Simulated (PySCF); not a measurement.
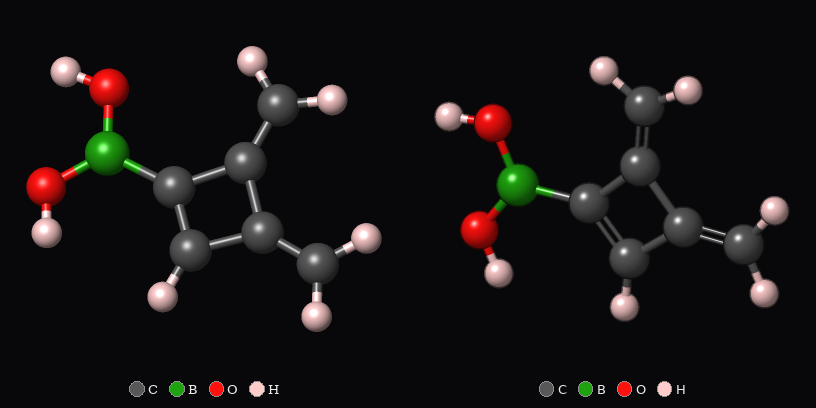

Two views of one molecule.

The computed structure is the end point of a GFN2-xTB optimisation. No frequency run is at hand to confirm it as a minimum.

Describe the molecule.

Formula C₆H₇BO₂. SMILES: `C=C1C=C(B(O)O)C1=C`. Independent rings (smallest set): 1 of 4 members. Among its groups: alkene. All atoms lie on one plane. Coordination, clear cases only: 2 C trigonal planar; 1 B trigonal planar; 2 O bent.

The parts below concern this one geometry. Atoms keep their numbers from picture to picture.

Quadrupole coupling

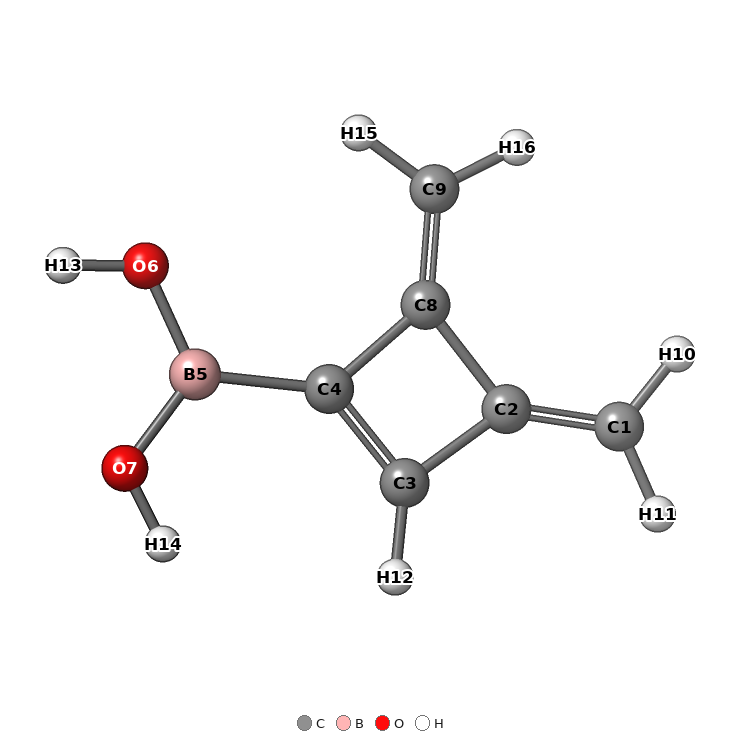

No frequency run is at hand to confirm it as a minimum. Electric field gradients from the ground-state density, PBE0/pcSseg-1 (PySCF 2.14.0), non-relativistic apart from any core potentials.

Give the largest field-gradient component, the quadrupole coupling constant and the asymmetry for 11B at B5 (Q = 40.59 mb), 17O at O6 (Q = −25.6 mb), 17O at O7 (Q = −25.6 mb), 2H at H10 (Q = 2.86 mb), 2H at H11 (Q = 2.86 mb), 2H at H12 (Q = 2.86 mb), 2H at H13 (Q = 2.86 mb).

```
atom  V_zz (a.u.)  e²qQ/h (MHz)     η
  B5        0.334          3.18  0.31
  O6        1.385         −8.33  0.13
  O7        1.413         −8.50  0.23
 H10        0.338         0.227  0.05
 H11        0.336         0.226  0.05
 H12        0.339         0.228  0.03
 H13        0.484         0.326  0.05
```

Electronic properties

No frequency run is at hand to confirm it as a minimum. Properties computed with PBE0/pcSseg-1, gas phase (PySCF 2.14.0).

Computed properties:

- dipole moment: 1.72 D
- HOMO energy (Kohn–Sham orbital): −6.76 eV
- LUMO energy (Kohn–Sham orbital): −1.51 eV
- HOMO–LUMO gap: 5.24 eV

Bond orders

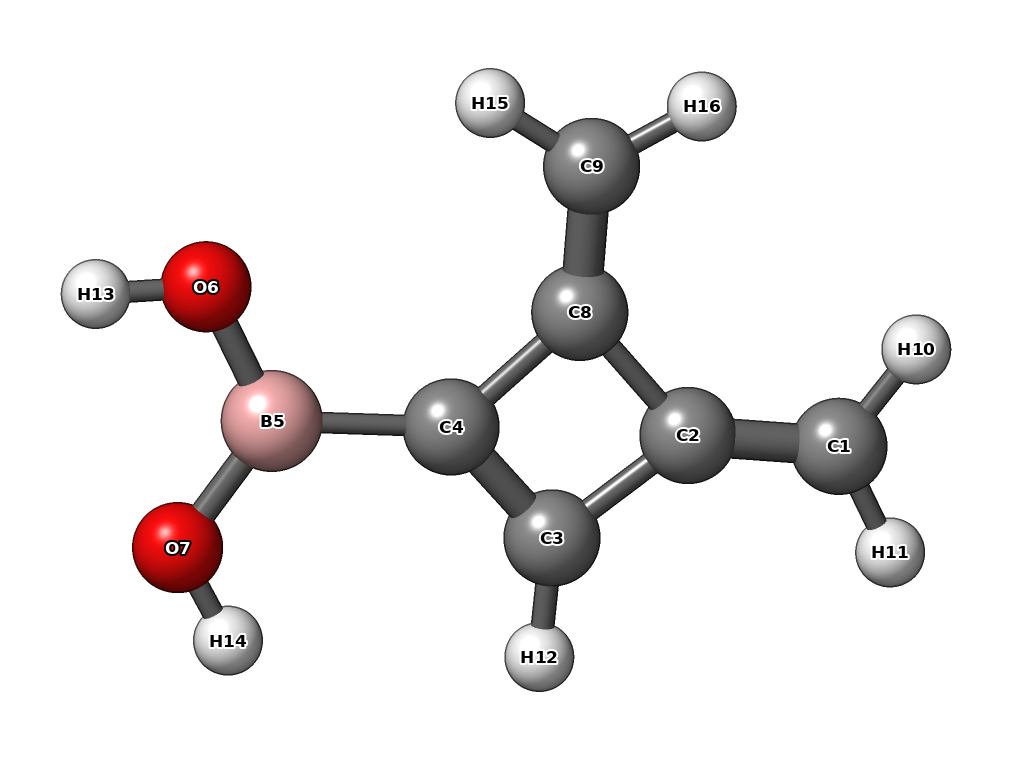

The thickness of each stick grows with its Mayer bond order. No frequency run is at hand to confirm it as a minimum. Computed with PBE0/pcSseg-1 (PySCF 2.14.0).

List the Mayer bond orders of C1–C2, C2–C3, C2–C8, C3–C4, C4–B5, C4–C8, B5–O6, B5–O7, C8–C9 (bonds between heavy atoms, one of each equivalent set).

```csv
bond,Mayer order,length (Å)
C1–C2,1.96,1.323
C2–C3,1.03,1.466
C2–C8,0.96,1.493
C3–C4,1.60,1.365
C4–B5,0.90,1.563
C4–C8,1.01,1.487
B5–O6,1.27,1.349
B5–O7,1.20,1.366
C8–C9,2.04,1.320
```

The geometry is semi-empirical. Around B such bond lengths and angles can be off by a tenth of an ångström or more and by several degrees, and values that hang on the shape move with them.

Timing: the PBE0/pcSseg-1 NMR shielding run behind this (16 atoms in its input) needed 31 s of wall time on one thread (processor not recorded).
